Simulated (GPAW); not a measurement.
**C₂H₄Sn: property calculation**

- system: C₂H₄Sn (Sn(CCH)H3)
- method: PBE/dzp, RKS, scalar-relativistic datasets (GPAW 26.7.0)

The geometry comes from this level: GFN2-xTB.

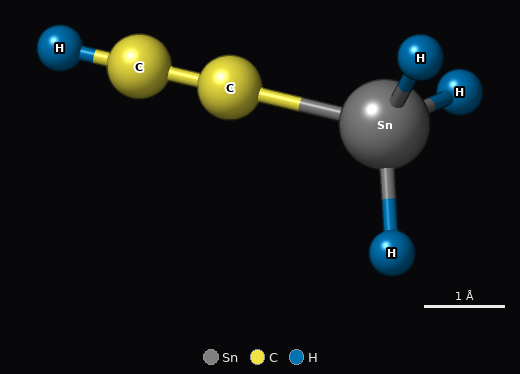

**Figure 1.** The input geometry (ball-and-stick view, seen at a tilt). Sticks mark near contacts. Bond lengths as drawn: C–C 1.20 Å, C–H 1.05 Å, C–Sn 2.06 Å and H–Sn 1.65 Å.

## Input (run.py)
```python
import numpy as np
from ase import Atoms
from ase.units import Debye
from gpaw import GPAW

mol = Atoms(["Sn", "C", "C", "H", "H", "H", "H"],
    positions=[[ -0.007330,  -0.006120,  -1.150470],
               [ -0.001510,   0.004980,   0.909150],
               [  0.009030,   0.014060,   2.110210],
               [  0.020010,   0.019930,   3.162790],
               [  1.557680,  -0.008800,  -1.676400],
               [ -0.793740,   1.343520,  -1.685320],
               [ -0.784140,  -1.367570,  -1.669960]])
mol.center(vacuum=4.5)

calc = GPAW(mode="lcao", basis="dzp", maxiter=150, h=0.18, xc="PBE", txt="-")
mol.calc = calc

energy = mol.get_potential_energy()
print(f"Energy                  {energy:.5f} eV")
forces = mol.get_forces()
print("Forces (eV/Ang)")
for symbol, f in zip(mol.symbols, forces):
    print(f'{symbol:2} {f[0]:9.4f} {f[1]:9.4f} {f[2]:9.4f}')
dipole = mol.get_dipole_moment() / Debye
print(f"Dipole: {np.linalg.norm(dipole):.3f} D")
homo, lumo = calc.get_homo_lumo()
print(f"HOMO: {homo:.3f} eV")
print(f"LUMO = {lumo:.3f} eV")
print(f"Gap: {lumo - homo:.3f} eV")
```

Hardware: 1 thread of Arm Neoverse V2, 24 GiB of memory available, shared host.

Launch command:
```bash
python3 run.py
```

## Log
```
__  _  _
 | _ |_)|_||  |
 |__||  | ||/\| - 26.7.0

units:  Angstrom and eV
cores:  1
OpenMP: False

Versions:
  Python: 3.12.14
  ASE:    3.29.0
  Numpy:  2.5.5
  Scipy:  1.18.1
  Libxc:  7.0.0

        _gpaw.cpython-312-aarch64-linux-gnu.so

Input parameters:
  mode=LCAO(),
  basis={'default': 'dzp'},
  h=0.18,
  maxiter=150,
  xc=XC(name='PBE')
        .---------------------------.
       /|                           |
      / |                           |
     /  |                           |
    /   |                           |
   /    |                           |
  /     |                           |
 *      |                           |
 |      |                           |
 |      |         H                 |
 |      |         C                 |
 |      |                           |
 |      |         C                 |
 |      |                           |
 |      |       H Sn                |
 |      |            H              |
 |      |      H                    |
 |      .---------------------------.
 |     /                           /
 |    /                           /
 |   /                           /
 |  /                           /
 | /                           /
 |/                           /
 *---------------------------*

Atoms  # Å, Bohr magnetons
|   | symbol |        x |        y |        z |    initial magnetic moments |
|---|--------|----------|----------|----------|-----------------------------|
| 0 |     Sn | 5.286410 | 5.861450 | 5.034850 | ( 0.0000,  0.0000,  0.0000) |
| 1 |      C | 5.292230 | 5.872550 | 7.094470 | ( 0.0000,  0.0000,  0.0000) |
| 2 |      C | 5.302770 | 5.881630 | 8.295530 | ( 0.0000,  0.0000,  0.0000) |
| 3 |      H | 5.313750 | 5.887500 | 9.348110 | ( 0.0000,  0.0000,  0.0000) |
| 4 |      H | 6.851420 | 5.858770 | 4.508920 | ( 0.0000,  0.0000,  0.0000) |
| 5 |      H | 4.500000 | 7.211090 | 4.500000 | ( 0.0000,  0.0000,  0.0000) |
| 6 |      H | 4.509600 | 4.500000 | 4.515360 | ( 0.0000,  0.0000,  0.0000) |

Unit cell  # Å
| periodic |         x |         y |         z |   lengths |    angles |
|----------|-----------|-----------|-----------|-----------|-----------|
|       no | 11.351420 |  0.000000 |  0.000000 | 11.351420 | 90.000000 |
|       no |  0.000000 | 11.711090 |  0.000000 | 11.711090 | 90.000000 |
|       no |  0.000000 |  0.000000 | 13.848110 | 13.848110 | 90.000000 |

Number of symmetries: 1
Symmetry operations  # r_c * U_cc + t_c -> r_c
|   | kind |            matrix            |
|---|------|------------------------------|
| 0 |  E   |  1, 0, 0,  0, 1, 0,  0, 0, 1 |

BZ-sampling:
  Number of BZ points: 1
  Number of IBZ points: 1

  Monkhorst-Pack size: [1, 1, 1]
  Monkhorst-Pack shift: [0, 0, 0]

K-points  # in reciprocal-cell coordinates
|   |                                coordinates |     weight |
|---|--------------------------------------------|------------|
| 0 | (  0.00000000,   0.00000000,   0.00000000) | 1.00000000 |

basis functions: 69
Spin-components: 1 (collinear spins)
Bands:           20
Projectors:      28
Spin-degeneracy: 2
Datatype:        <class 'float'>

  Storage: CPU
  Wave functions: 11_040 bytes (11_040 per core)

Parallelization:
  kpt:    1
  domain: 1
  band:   1

Density:
  Valence electrons: 26.0
  Components: 1
  Grid points: [64 64 76]
  Charge: 0.0  # |e|

Potential:
  Grid points: [64 64 76]

species:
  Sn:
    name:    Tin
    Z:       50.0
    valence: 14
    core:    36
    charge:  0.0  # [|e|]
    file:    Sn.PBE.gz
    compensation charges:
      type: gauss
      rc: 0.38  # [Å]
      lmax: 2
    cutoffs:
      filter: 2.23  # [Å]
      core: 2.35  # [Å]
    projectors
    | kind |    occ | energy [eV] | rcut [Å] |
    |------|--------|-------------|----------|
    |   5s |  2.000 |     -10.538 |    1.201 |
    |   5p |  2.000 |      -3.696 |    1.270 |
    |   4d | 10.000 |     -25.845 |    1.185 |
    |    s |        |      16.674 |    1.201 |
    |    p |        |      23.515 |    1.270 |
    |    d |        |       1.367 |    1.185 |

    LCAO basis set for Sn:
      Name: dzp
      File: Sn.dzp.basis.gz
      Number of radial functions: 7
      Number of spherical harmonics: 23
        l=0, rc=7.1250 Bohr: 5s-sz confined orbital
        l=1, rc=9.5469 Bohr: 5p-sz confined orbital
        l=2, rc=4.0625 Bohr: 4d-sz confined orbital
        l=0, rc=4.1250 Bohr: 5s-dz split-valence wave
        l=1, rc=5.6719 Bohr: 5p-dz split-valence wave
        l=2, rc=2.5938 Bohr: 4d-dz split-valence wave
        l=2, rc=9.5469 Bohr: d-type Gaussian polarization
      Number of RI-basis functions 0

  C:
    name:    Carbon
    Z:       6.0
    valence: 4
    core:    2
    charge:  0.0  # [|e|]
    file:    C.PBE.gz
    compensation charges:
      type: gauss
      rc: 0.20  # [Å]
      lmax: 2
    cutoffs:
      filter: 1.14  # [Å]
      core: 1.14  # [Å]
    projectors
    | kind |    occ | energy [eV] | rcut [Å] |
    |------|--------|-------------|----------|
    |   2s |  2.000 |     -13.751 |    0.635 |
    |   2p |  2.000 |      -5.284 |    0.635 |
    |    s |        |      13.461 |    0.635 |
    |    p |        |      21.927 |    0.635 |
    |    d |        |       0.000 |    0.635 |

    LCAO basis set for C:
      Name: dzp
      File: C.dzp.basis.gz
      Number of radial functions: 5
      Number of spherical harmonics: 13
        l=0, rc=5.5469 Bohr: 2s-sz confined orbital
        l=1, rc=6.6719 Bohr: 2p-sz confined orbital
        l=0, rc=3.0312 Bohr: 2s-dz split-valence wave
        l=1, rc=3.7500 Bohr: 2p-dz split-valence wave
        l=2, rc=6.6719 Bohr: d-type Gaussian polarization
      Number of RI-basis functions 0

  H:
    name:    Hydrogen
    Z:       1.0
    valence: 1
    core:    0
    charge:  0.0  # [|e|]
    file:    H.PBE.gz
    compensation charges:
      type: gauss
      rc: 0.15  # [Å]
      lmax: 2
    cutoffs:
      filter: 0.85  # [Å]
      core: 0.53  # [Å]
    projectors
    | kind |    occ | energy [eV] | rcut [Å] |
    |------|--------|-------------|----------|
    |   1s |  1.000 |      -6.494 |    0.476 |
    |    s |        |      20.717 |    0.476 |
    |    p |        |       0.000 |    0.476 |

    LCAO basis set for H:
      Name: dzp
      File: H.dzp.basis.gz
      Number of radial functions: 3
      Number of spherical harmonics: 5
        l=0, rc=6.4219 Bohr: 1s-sz confined orbital
        l=0, rc=3.6094 Bohr: 1s-dz split-valence wave
        l=1, rc=6.4219 Bohr: p-type Gaussian polarization
      Number of RI-basis functions 0

Reference energy: -170115.910187  # eV

eigensolver:
  <gpaw.new.lcao.eigensolver.LCAOEigensolver object at 0xe65f36a53ef0>
density mixing:
  MSR1-Mixer
  Pratt-step length: 0.05
  Maximum mixing coefficient: 0.75
  Old densities: 10
  SVD Regularization: 0.005
  Good broyden scale: 1.0
  Trust region scale: 1.0
  Backstep threshold: 4.0
  History deletion threshold: 6.0
  Fourier metric: weight=20.0, sigma=0.015

occupation numbers:
  # Zero width

FastPoissonSolver using
    Stencil: 6*3+1=19 point O(h^6) finite-difference Laplacian
    FFT axes: []
    FST axes: [np.int64(0), np.int64(1), np.int64(2)]

xc functional:
  name: PBE with 2 nearest neighbor stencil
interpolation: tri-quintic # 5. degree polynomial

        .---------------------------.
       /|                           |
      / |                           |
     /  |                           |
    /   |                           |
   /    |                           |
  /     |                           |
 *      |                           |
 |      |                           |
 |      |         H                 |
 |      |         C                 |
 |      |                           |
 |      |         C                 |
 |      |                           |
 |      |       H Sn                |
 |      |            H              |
 |      |      H                    |
 |      .---------------------------.
 |     /                           /
 |    /                           /
 |   /                           /
 |  /                           /
 | /                           /
 |/                           /
 *---------------------------*

Atoms  # Å, Bohr magnetons
|   | symbol |        x |        y |        z |    initial magnetic moments |
|---|--------|----------|----------|----------|-----------------------------|
| 0 |     Sn | 5.286410 | 5.861450 | 5.034850 | ( 0.0000,  0.0000,  0.0000) |
| 1 |      C | 5.292230 | 5.872550 | 7.094470 | ( 0.0000,  0.0000,  0.0000) |
| 2 |      C | 5.302770 | 5.881630 | 8.295530 | ( 0.0000,  0.0000,  0.0000) |
| 3 |      H | 5.313750 | 5.887500 | 9.348110 | ( 0.0000,  0.0000,  0.0000) |
| 4 |      H | 6.851420 | 5.858770 | 4.508920 | ( 0.0000,  0.0000,  0.0000) |
| 5 |      H | 4.500000 | 7.211090 | 4.500000 | ( 0.0000,  0.0000,  0.0000) |
| 6 |      H | 4.509600 | 4.500000 | 4.515360 | ( 0.0000,  0.0000,  0.0000) |

Unit cell  # Å
| periodic |         x |         y |         z |   lengths |    angles |
|----------|-----------|-----------|-----------|-----------|-----------|
|       no | 11.351420 |  0.000000 |  0.000000 | 11.351420 | 90.000000 |
|       no |  0.000000 | 11.711090 |  0.000000 | 11.711090 | 90.000000 |
|       no |  0.000000 |  0.000000 | 13.848110 | 13.848110 | 90.000000 |

Number of symmetries: 1
Symmetry operations  # r_c * U_cc + t_c -> r_c
|   | kind |            matrix            |
|---|------|------------------------------|
| 0 |  E   |  1, 0, 0,  0, 1, 0,  0, 0, 1 |

BZ-sampling:
  Number of BZ points: 1
  Number of IBZ points: 1

  Monkhorst-Pack size: [1, 1, 1]
  Monkhorst-Pack shift: [0, 0, 0]

K-points  # in reciprocal-cell coordinates
|   |                                coordinates |     weight |
|---|--------------------------------------------|------------|
| 0 | (  0.00000000,   0.00000000,   0.00000000) | 1.00000000 |

basis functions: 69
Spin-components: 1 (collinear spins)
Bands:           20
Projectors:      28
Spin-degeneracy: 2
Datatype:        <class 'float'>

  Storage: CPU
  Wave functions: 11_040 bytes (11_040 per core)

Parallelization:
  kpt:    1
  domain: 1
  band:   1

Density:
  Valence electrons: 26.0
  Components: 1
  Grid points: [64 64 76]
  Charge: 0.0  # |e|

Potential:
  Grid points: [64 64 76]

species:
  Sn:
    name:    Tin
    Z:       50.0
    valence: 14
    core:    36
    charge:  0.0  # [|e|]
    file:    Sn.PBE.gz
    compensation charges:
      type: gauss
      rc: 0.38  # [Å]
      lmax: 2
    cutoffs:
      filter: 2.23  # [Å]
      core: 2.35  # [Å]
    projectors
    | kind |    occ | energy [eV] | rcut [Å] |
    |------|--------|-------------|----------|
    |   5s |  2.000 |     -10.538 |    1.201 |
    |   5p |  2.000 |      -3.696 |    1.270 |
    |   4d | 10.000 |     -25.845 |    1.185 |
    |    s |        |      16.674 |    1.201 |
    |    p |        |      23.515 |    1.270 |
    |    d |        |       1.367 |    1.185 |

    LCAO basis set for Sn:
      Name: dzp
      File: Sn.dzp.basis.gz
      Number of radial functions: 7
      Number of spherical harmonics: 23
        l=0, rc=7.1250 Bohr: 5s-sz confined orbital
        l=1, rc=9.5469 Bohr: 5p-sz confined orbital
        l=2, rc=4.0625 Bohr: 4d-sz confined orbital
        l=0, rc=4.1250 Bohr: 5s-dz split-valence wave
        l=1, rc=5.6719 Bohr: 5p-dz split-valence wave
        l=2, rc=2.5938 Bohr: 4d-dz split-valence wave
        l=2, rc=9.5469 Bohr: d-type Gaussian polarization
      Number of RI-basis functions 0

  C:
    name:    Carbon
    Z:       6.0
    valence: 4
    core:    2
    charge:  0.0  # [|e|]
    file:    C.PBE.gz
    compensation charges:
      type: gauss
      rc: 0.20  # [Å]
      lmax: 2
    cutoffs:
      filter: 1.14  # [Å]
      core: 1.14  # [Å]
    projectors
    | kind |    occ | energy [eV] | rcut [Å] |
    |------|--------|-------------|----------|
    |   2s |  2.000 |     -13.751 |    0.635 |
    |   2p |  2.000 |      -5.284 |    0.635 |
    |    s |        |      13.461 |    0.635 |
    |    p |        |      21.927 |    0.635 |
    |    d |        |       0.000 |    0.635 |

    LCAO basis set for C:
      Name: dzp
      File: C.dzp.basis.gz
      Number of radial functions: 5
      Number of spherical harmonics: 13
        l=0, rc=5.5469 Bohr: 2s-sz confined orbital
        l=1, rc=6.6719 Bohr: 2p-sz confined orbital
        l=0, rc=3.0312 Bohr: 2s-dz split-valence wave
        l=1, rc=3.7500 Bohr: 2p-dz split-valence wave
        l=2, rc=6.6719 Bohr: d-type Gaussian polarization
      Number of RI-basis functions 0

  H:
    name:    Hydrogen
    Z:       1.0
    valence: 1
    core:    0
    charge:  0.0  # [|e|]
    file:    H.PBE.gz
    compensation charges:
      type: gauss
      rc: 0.15  # [Å]
      lmax: 2
    cutoffs:
      filter: 0.85  # [Å]
      core: 0.53  # [Å]
    projectors
    | kind |    occ | energy [eV] | rcut [Å] |
    |------|--------|-------------|----------|
    |   1s |  1.000 |      -6.494 |    0.476 |
    |    s |        |      20.717 |    0.476 |
    |    p |        |       0.000 |    0.476 |

    LCAO basis set for H:
      Name: dzp
      File: H.dzp.basis.gz
      Number of radial functions: 3
      Number of spherical harmonics: 5
        l=0, rc=6.4219 Bohr: 1s-sz confined orbital
        l=0, rc=3.6094 Bohr: 1s-dz split-valence wave
        l=1, rc=6.4219 Bohr: p-type Gaussian polarization
      Number of RI-basis functions 0

Reference energy: -170115.910187  # eV

eigensolver:
  <gpaw.new.lcao.eigensolver.LCAOEigensolver object at 0xe65f367583b0>
density mixing:
  MSR1-Mixer
  Pratt-step length: 0.05
  Maximum mixing coefficient: 0.75
  Old densities: 10
  SVD Regularization: 0.005
  Good broyden scale: 1.0
  Trust region scale: 1.0
  Backstep threshold: 4.0
  History deletion threshold: 6.0
  Fourier metric: weight=20.0, sigma=0.015

occupation numbers:
  # Zero width

FastPoissonSolver using
    Stencil: 6*3+1=19 point O(h^6) finite-difference Laplacian
    FFT axes: []
    FST axes: [np.int64(0), np.int64(1), np.int64(2)]

xc functional:
  name: PBE with 2 nearest neighbor stencil
interpolation: tri-quintic # 5. degree polynomial

Initialization done in: 4.255 s

convergence criteria:
- Maximum [total energy] change in last 3 cyles: 0.0005 eV / valence electron
- Maximum integral of absolute [dens]ity change: 0.0001 electrons / valence electron
- Maximum integral of absolute [eigenst]ate change: 4e-08 eV^2 / valence electron
maximum number of iterations: 150

SCF iterations
|iter     |     time |      energy | eigst |  dens |
|---------|----------|-------------|-------|-------|
|iter:   1| 00:00:05 |  -32.942503 |      c|       |
|iter:   2| 00:00:05 |  -32.539915 |      c| -0.85 |
|iter:   3| 00:00:06 |  -30.681535 |      c| -0.89 |
|iter:   4| 00:00:06 |  -30.663899 |      c| -1.57 |
|iter:   5| 00:00:07 |  -30.663748 |      c| -2.04 |
|iter:   6| 00:00:08 |  -30.662723c|      c| -2.45 |
|iter:   7| 00:00:08 |  -30.662641c|      c| -2.79 |
|iter:   8| 00:00:09 |  -30.662640c|      c| -3.54 |
|iter:   9| 00:00:09 |  -30.662640c|      c| -4.33c|

Converged in 9 steps
SCF loop duration: 4.998 s (0.555 s/step)
Energy contributions relative to reference atoms: (reference = -170115.910187)

Energy contributions:
  Kinetic:          36.424007
  Coulomb:         -37.364100
  Zero:              0.139979
  External:          0.000000
  Xc:              -29.862526
  Entropy:           0.000000
  Spinorbit:         0.000000
  ----------------------------
  Free energy:     -30.662640
  Extrapolated:    -30.662640

dipole moment: (0.000364, 0.000956, -0.077541)  # |e|*Ang

Fermi level: -3.524
Eigenvalues  # (at kpt = [0.000, 0.000, 0.000])
| band index |      eig [eV] | occ [0-2] |
|------------|---------------|-----------|
|          0 |       -26.017 |     2.000 |
|        ... |               |           |
|          5 |       -18.267 |     2.000 |
|          6 |       -13.862 |     2.000 |
|          7 |       -12.702 |     2.000 |
|          8 |        -9.004 |     2.000 |
|          9 |        -8.278 |     2.000 |
|         10 |        -8.268 |     2.000 |
|         11 |        -6.711 |     2.000 |
|         12 |        -6.710 |     2.000 |
|         13 |        -0.339 |     0.000 |
|         14 |        -0.335 |     0.000 |
|         15 |         0.377 |     0.000 |
|         16 |         0.697 |     0.000 |
|         17 |         2.091 |     0.000 |
|         18 |         2.110 |     0.000 |
|         19 |         3.135 |     0.000 |

Gap: 6.371 eV
Transition (v -> c):
  (s=0, k=0, n=12, [0.00, 0.00, 0.00]) -> (s=0, k=0, n=13, [0.00, 0.00, 0.00])
No difference between direct/indirect transitions
vacuum-level: 0.000  # V
Energy                  -30.66264 eV

Forces  # eV/Ang
|        x |        y |        z |
|----------|----------|----------|
| -0.00114 | -0.00328 |  0.32955 |  # Sn   0
| -0.02705 | -0.02066 | -2.66391 |  # C    1
|  0.00943 |  0.02041 |  1.63442 |  # C    2
|  0.01633 |  0.01173 |  1.63031 |  # H    3
|  0.95948 |  0.00645 | -0.31296 |  # H    4
| -0.48763 |  0.83631 | -0.31418 |  # H    5
| -0.48559 | -0.83936 | -0.30429 |  # H    6

Force computation time: 0.225  # s
Forces (eV/Ang)
Sn   -0.0011   -0.0033    0.3295
C    -0.0270   -0.0207   -2.6639
C     0.0094    0.0204    1.6344
H     0.0163    0.0117    1.6303
H     0.9595    0.0065   -0.3130
H    -0.4876    0.8363   -0.3142
H    -0.4856   -0.8394   -0.3043
Dipole: 0.372 D
HOMO: -6.710 eV
LUMO = -0.339 eV
Gap: 6.371 eV
```

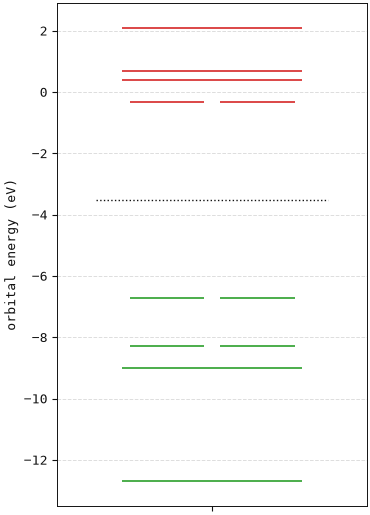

**Figure 2.** Orbital energies near the frontier; the dotted line parts filled from empty levels, and levels within 0.02 eV of each other stand side by side. Highest filled −6.71 eV, lowest empty −0.34 eV, 6.37 eV apart.

## Results in brief

- outcome: converged
- energy relative to the program's reference atoms: −30.6626 eV
- basis functions: 69
- largest force: 2.664 eV/Å
- HOMO: −6.71 eV
- LUMO: −0.34 eV
- dipole moment: 0.37 D
- wall time: 10 s
- peak memory: 0.75 GiB
